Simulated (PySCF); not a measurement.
# Geometry relaxation of BNHCl

The run: geometry relaxation of BNHCl. Method and program: RKS PBE0-D4/def2-TZVP, density fitting (PySCF 2.14.0).

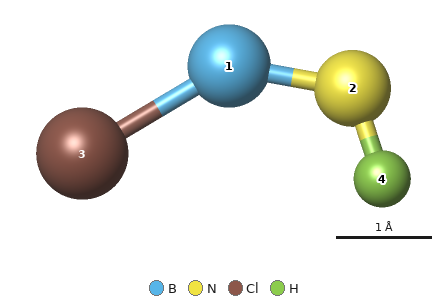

Fig. 1: The starting structure (ball-and-stick view, seen on its broad side; atoms are numbered from 1 in the order of the input).

Input
```python
import json, numpy as np
from pyscf import gto, scf, dft, mp, cc
EV, BOHR = 27.211386245988, 0.529177210903
mol = gto.M(atom="""
B -0.525985 -0.011745 0.315721
N -0.722798 -1.309499 0.451427
Cl -1.333746 1.534419 0.773142
H -1.547058 -1.622209 0.945431
""", basis="def2-tzvp", charge=0, spin=0, max_memory=7225, verbose=0)
def mean_field(mol, dm=None):
    mf = dft.RKS(mol, xc="pbe0").density_fit()
    mf.conv_tol = 1e-9; mf.grids.level = 4
    mf.kernel(dm0=dm)
    if not mf.converged: mf = mf.newton().run(mf.mo_coeff, mf.mo_occ)
    assert mf.converged
    return mf
def d4(mol):
    from pyscf.dispersion.dftd4 import DFTD4Dispersion
    real = gto.M(atom=[(mol.atom_pure_symbol(i), mol.atom_coord(i)) for i in range(4)], unit='B', charge=mol.charge, spin=None, basis='def2-svp', verbose=0)
    r = DFTD4Dispersion(real, xc="pbe0", atm=True).get_dispersion(grad=True); return r["energy"], r["gradient"]
def energy_and_gradient(mol, dm=None):
    mf = mean_field(mol, dm); e, g = d4(mol)
    return mf, (mf.e_tot + e) * EV, (mf.nuc_grad_method().kernel()[:4] + g) * EV / BOHR
out = {}
# rational-function steps on a BFGS-updated Hessian; the first Hessian (eV/A^2) comes from GFN2-xTB
H = np.load("h0.npy"); x = mol.atom_coords(unit="A").ravel(); dm = old = None; trust = 0.2; steps = []
for it in range(90):
    mol.set_geom_(x.reshape(-1, 3), unit="A"); mf, e, g = energy_and_gradient(mol, dm); g = g.ravel(); dm = mf.make_rdm1()
    print(f"relax step {it + 1}: E = {e:.6f} eV, largest force component {abs(g).max():.4f} eV/A", flush=True); steps.append([e, x.reshape(-1, 3).tolist(), (-g).reshape(-1, 3).tolist()])
    if abs(g).max() < 0.008: out['converged'] = True; break
    if old is not None:
        s, z = x - old[0], g - old[1]
        if s @ z > 1e-8: H = H + np.outer(z, z) / (s @ z) - np.outer(H @ s, H @ s) / (s @ H @ s)
        trust = max(0.03, trust / 2) if e > old[2] + 1e-4 else min(0.35, trust * 1.3)
    w, V = np.linalg.eigh(H); w = np.maximum(abs(w), 0.08); f = V.T @ g; M = np.diag(np.append(w, 0.0)); M[-1, :-1] = M[:-1, -1] = f
    dx = V @ (-f / (w - np.linalg.eigvalsh(M)[0])); big = np.linalg.norm(dx.reshape(-1, 3), axis=1).max(); dx *= min(1, trust / big)
    old = (x, g, e); x = x + dx
out.update(energy=e, forces=steps[-1][2], positions=steps[-1][1], steps=steps)
out['s2'] = mf.spin_square()[0]; out['nelec'] = mol.nelec
print(f"Total energy {out['energy']:.6f} eV, <S^2> {out['s2']:.4f}")
json.dump(out, open("out.json", "w"), default=float)
```

Run on 4 threads of Oxide Virtual Turin-like, 27 GiB of memory available, shared host.

Run as:
```bash
OMP_NUM_THREADS=4 python run.py
```

What the program printed
```
relax step 1: E = -14699.153566 eV, largest force component 3.6316 eV/A
relax step 2: E = -14699.944388 eV, largest force component 3.3119 eV/A
relax step 3: E = -14700.231749 eV, largest force component 2.7827 eV/A
relax step 4: E = -14700.311591 eV, largest force component 1.9489 eV/A
relax step 5: E = -14699.444281 eV, largest force component 12.0303 eV/A
relax step 6: E = -14700.516237 eV, largest force component 3.2214 eV/A
relax step 7: E = -14700.570877 eV, largest force component 0.7004 eV/A
relax step 8: E = -14700.564148 eV, largest force component 1.8267 eV/A
relax step 9: E = -14700.575537 eV, largest force component 3.2934 eV/A
relax step 10: E = -14700.601622 eV, largest force component 0.9468 eV/A
relax step 11: E = -14700.624976 eV, largest force component 1.9908 eV/A
relax step 12: E = -14700.658332 eV, largest force component 1.0842 eV/A
relax step 13: E = -14700.664649 eV, largest force component 0.6004 eV/A
relax step 14: E = -14700.670600 eV, largest force component 0.2989 eV/A
relax step 15: E = -14700.670285 eV, largest force component 0.7207 eV/A
relax step 16: E = -14700.677093 eV, largest force component 0.0839 eV/A
relax step 17: E = -14700.677908 eV, largest force component 0.3708 eV/A
relax step 18: E = -14700.679545 eV, largest force component 0.0617 eV/A
relax step 19: E = -14700.679922 eV, largest force component 0.0424 eV/A
relax step 20: E = -14700.680021 eV, largest force component 0.0238 eV/A
relax step 21: E = -14700.680026 eV, largest force component 0.0071 eV/A
```

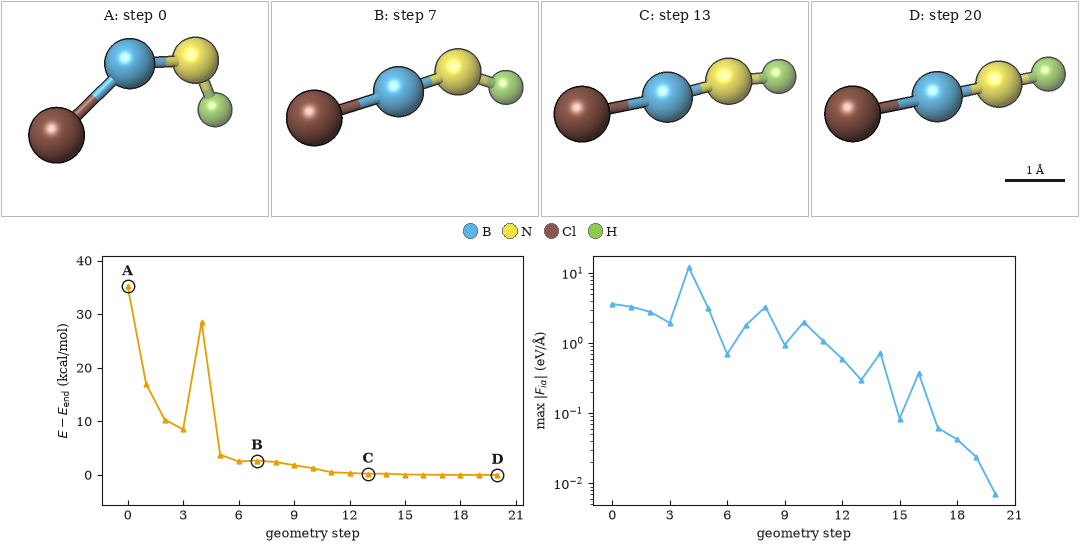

Fig. 2: Frames of the relaxation (ball-and-stick view, seen at a tilt) above the curves, on which the letters mark them (the first geometry is step 0 here and step 1 in the log).

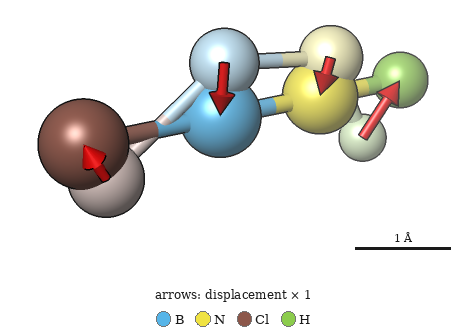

Fig. 3: Start (faint) and end (solid) with the displacements as red arrows, at true length (ball-and-stick view, seen at a tilt). The two geometries are laid on each other by the best rigid fit. H4 moves most after the best rigid fit: 0.73 Å. Largest moves by element: H 0.73 Å, B 0.58 Å, Cl 0.50 Å, N 0.42 Å. Among the contacts that change: B1–Cl3 1.803 → 1.691 Å, B1–N2 1.320 → 1.234 Å, N2–H4 1.011 → 0.990 Å. Among the angles that change: B1–N2–H4 118.4° → 180.0°, N2–B1–Cl3 138.6° → 180.0°. Over 20 geometry steps the energy falls by 35.2 kcal/mol. Largest force component: 3.6 eV/Å at the start, 0.0071 eV/Å at the end. (Atoms are counted from 1 in the order of the input.)

```
Total energy -14700.680026 eV, <S^2> 0.0000
```

Trajectory as extended XYZ (Å, eV, eV/Å), 21 frames, from step=1 to step=21
```
4
Properties=species:S:1:pos:R:3:forces:R:3 step=1 energy=-14699.15357
B    -0.5260   -0.0117    0.3157   -3.5893  -2.1498   2.1631
N    -0.7228   -1.3095    0.4514    1.5519   3.6316  -0.9743
Cl   -1.3337    1.5344    0.7731    1.8545  -1.1225  -1.0852
H    -1.5471   -1.6222    0.9454    0.1830  -0.3591  -0.1035
4
Properties=species:S:1:pos:R:3:forces:R:3 step=2 energy=-14699.94439
B    -0.6939    0.0329    0.4148   -1.0630  -3.3119   0.6794
N    -0.7263   -1.2566    0.4527    0.0165   1.7040  -0.0346
Cl   -1.2172    1.5683    0.7035    0.3023   1.6447  -0.2034
H    -1.4922   -1.7535    0.9147    0.7442  -0.0369  -0.4414
4
Properties=species:S:1:pos:R:3:forces:R:3 step=3 energy=-14700.23175
B    -0.7772   -0.0097    0.4649   -0.8006   2.7827   0.4353
N    -0.8015   -1.2510    0.4973   -1.1521  -1.7047   0.7088
Cl   -1.0372    1.7209    0.5943    0.6442  -1.5199  -0.3605
H    -1.5137   -1.8693    0.9292    1.3087   0.4418  -0.7835
4
Properties=species:S:1:pos:R:3:forces:R:3 step=4 energy=-14700.31159
B    -0.8987    0.0643    0.5359   -0.1533  -1.4271   0.1122
N    -0.7465   -1.2112    0.4639   -1.9358   0.0649   1.1490
Cl   -1.1270    1.7522    0.6474    0.2985  -0.5868  -0.1691
H    -1.3573   -2.0147    0.8385    1.7906   1.9489  -1.0921
4
Properties=species:S:1:pos:R:3:forces:R:3 step=5 energy=-14699.44428
B    -1.0555    0.0177    0.6300    1.6814  -2.1782  -0.9685
N    -0.8531   -1.2901    0.5285    5.8419  12.0303  -3.6394
Cl   -0.8268    1.7265    0.4693   -0.4043  -1.2506   0.2588
H    -1.3941   -1.8637    0.8579   -7.1189  -8.6016   4.3492
4
Properties=species:S:1:pos:R:3:forces:R:3 step=6 energy=-14700.51624
B    -0.9336    0.0411    0.5574    0.1706   2.4235  -0.1373
N    -0.9070   -1.1817    0.5592   -1.1964  -3.2214   0.7560
Cl   -0.8497    1.7280    0.4828    0.0329  -0.0272  -0.0184
H    -1.4392   -1.9970    0.8863    0.9929   0.8252  -0.6002
4
Properties=species:S:1:pos:R:3:forces:R:3 step=7 energy=-14700.57088
B    -0.9264    0.0463    0.5483    0.1616   0.4850  -0.0801
N    -0.9487   -1.2025    0.5809   -0.7004  -0.1827   0.4195
Cl   -0.7805    1.7459    0.4452   -0.0042  -0.5955  -0.0022
H    -1.4740   -1.9990    0.9117    0.5430   0.2933  -0.3372
4
Properties=species:S:1:pos:R:3:forces:R:3 step=8 energy=-14700.56415
B    -0.8633    0.0655    0.6156   -0.4002  -1.8267  -0.1719
N    -0.9622   -1.1890    0.6560   -0.1398   1.1627   0.1765
Cl   -0.7851    1.7122    0.3778    0.2429   0.6982   0.0231
H    -1.5183   -1.9976    0.8371    0.2972  -0.0342  -0.0276
4
Properties=species:S:1:pos:R:3:forces:R:3 step=9 energy=-14700.57554
B    -0.9311    0.0772    0.4970   -0.4021  -3.2934   0.5804
N    -1.0628   -1.1712    0.6469    0.2981   2.4640  -0.4098
Cl   -0.6808    1.6972    0.3736    0.2492   1.4140  -0.2559
H    -1.4538   -2.0122    0.9694   -0.1452  -0.5846   0.0853
4
Properties=species:S:1:pos:R:3:forces:R:3 step=10 energy=-14700.60162
B    -0.9819    0.0798    0.4968    0.2854  -0.9130   0.3765
N    -1.1757   -1.1465    0.6958   -0.1679   0.8884   0.0094
Cl   -0.5063    1.7283    0.2993   -0.4018  -0.9221   0.0032
H    -1.4647   -2.0707    0.9949    0.2843   0.9468  -0.3891
4
Properties=species:S:1:pos:R:3:forces:R:3 step=11 energy=-14700.62498
B    -0.9531    0.0596    0.5766    0.4152   1.9908  -0.4246
N    -1.0356   -1.1521    0.6994   -0.6616  -1.8601   0.4185
Cl   -0.6918    1.7217    0.2989   -0.0893  -0.3559   0.1240
H    -1.4480   -2.0379    0.9119    0.3358   0.2253  -0.1179
4
Properties=species:S:1:pos:R:3:forces:R:3 step=12 energy=-14700.65833
B    -0.9191    0.0688    0.5582   -0.0964  -0.7409   0.0105
N    -1.1100   -1.1526    0.6994    0.1096   1.0842  -0.0719
Cl   -0.6084    1.7074    0.3061    0.0465   0.0886   0.0038
H    -1.4908   -2.0318    0.9228   -0.0596  -0.4319   0.0576
4
Properties=species:S:1:pos:R:3:forces:R:3 step=13 energy=-14700.66465
B    -0.9430    0.0802    0.5492    0.0140  -0.6004   0.0618
N    -1.1458   -1.1338    0.6911   -0.2889  -0.2475   0.1751
Cl   -0.5738    1.7054    0.3313    0.0290   0.2963  -0.0510
H    -1.4650   -2.0587    0.9150    0.2460   0.5516  -0.1858
4
Properties=species:S:1:pos:R:3:forces:R:3 step=14 energy=-14700.67060
B    -0.9341    0.0750    0.5554    0.0595  -0.2673  -0.0319
N    -1.1678   -1.1288    0.7439   -0.1113   0.2541   0.0216
Cl   -0.5395    1.7031    0.2571   -0.0959  -0.2858   0.0780
H    -1.4850   -2.0560    0.9307    0.1477   0.2989  -0.0677
4
Properties=species:S:1:pos:R:3:forces:R:3 step=15 energy=-14700.67029
B    -0.9202    0.0656    0.5577    0.1109   0.0588   0.0022
N    -1.2197   -1.1295    0.6649    0.1352   0.7207  -0.0465
Cl   -0.4525    1.6942    0.3969   -0.1113  -0.2970   0.0034
H    -1.5331   -2.0373    0.8683   -0.1349  -0.4823   0.0408
4
Properties=species:S:1:pos:R:3:forces:R:3 step=16 energy=-14700.67709
B    -0.9214    0.0703    0.5573    0.0462   0.0054  -0.0345
N    -1.1947   -1.1219    0.7125   -0.0736  -0.0047   0.0542
Cl   -0.5109    1.6904    0.3171    0.0145   0.0832  -0.0071
H    -1.4987   -2.0444    0.9007    0.0130  -0.0839  -0.0126
4
Properties=species:S:1:pos:R:3:forces:R:3 step=17 energy=-14700.67791
B    -0.9168    0.0737    0.5577   -0.0717  -0.3708   0.0258
N    -1.2291   -1.1114    0.7334   -0.0078   0.1033   0.0158
Cl   -0.4727    1.6852    0.2988   -0.0106  -0.0087   0.0118
H    -1.5073   -2.0541    0.8972    0.0900   0.2761  -0.0535
4
Properties=species:S:1:pos:R:3:forces:R:3 step=18 energy=-14700.67955
B    -0.9185    0.0699    0.5542    0.0157  -0.0409  -0.0149
N    -1.2239   -1.1118    0.7373   -0.0360  -0.0030   0.0243
Cl   -0.4815    1.6830    0.2891   -0.0114  -0.0178   0.0093
H    -1.5029   -2.0487    0.9058    0.0317   0.0617  -0.0187
4
Properties=species:S:1:pos:R:3:forces:R:3 step=19 energy=-14700.67992
B    -0.9162    0.0678    0.5515    0.0013  -0.0259  -0.0052
N    -1.2327   -1.1090    0.7445   -0.0036   0.0424   0.0033
Cl   -0.4754    1.6783    0.2806   -0.0020  -0.0041   0.0034
H    -1.5041   -2.0471    0.9093    0.0042  -0.0126  -0.0016
4
Properties=species:S:1:pos:R:3:forces:R:3 step=20 energy=-14700.68002
B    -0.9164    0.0662    0.5493    0.0095   0.0238  -0.0028
N    -1.2418   -1.1063    0.7507   -0.0079  -0.0235   0.0031
Cl   -0.4685    1.6742    0.2739   -0.0040  -0.0095   0.0011
H    -1.5038   -2.0480    0.9117    0.0023   0.0090  -0.0014
4
Properties=species:S:1:pos:R:3:forces:R:3 step=21 energy=-14700.68003
B    -0.9158    0.0656    0.5494   -0.0030  -0.0068   0.0022
N    -1.2423   -1.1068    0.7507    0.0024   0.0071  -0.0019
Cl   -0.4687    1.6734    0.2741    0.0010   0.0019  -0.0007
H    -1.5045   -2.0483    0.9117   -0.0005  -0.0024   0.0005
```

Results in brief

```json
{"quantity": "outcome", "value": "converged"}
{"quantity": "total energy", "value": "−14700.6800 eV"}
{"quantity": "largest force (length of the vector) at the end", "value": "0.008 eV/Å"}
{"quantity": "wall time", "value": "48 s (CPU time 2.9 min)"}
{"quantity": "peak memory", "value": "1 GiB"}
```
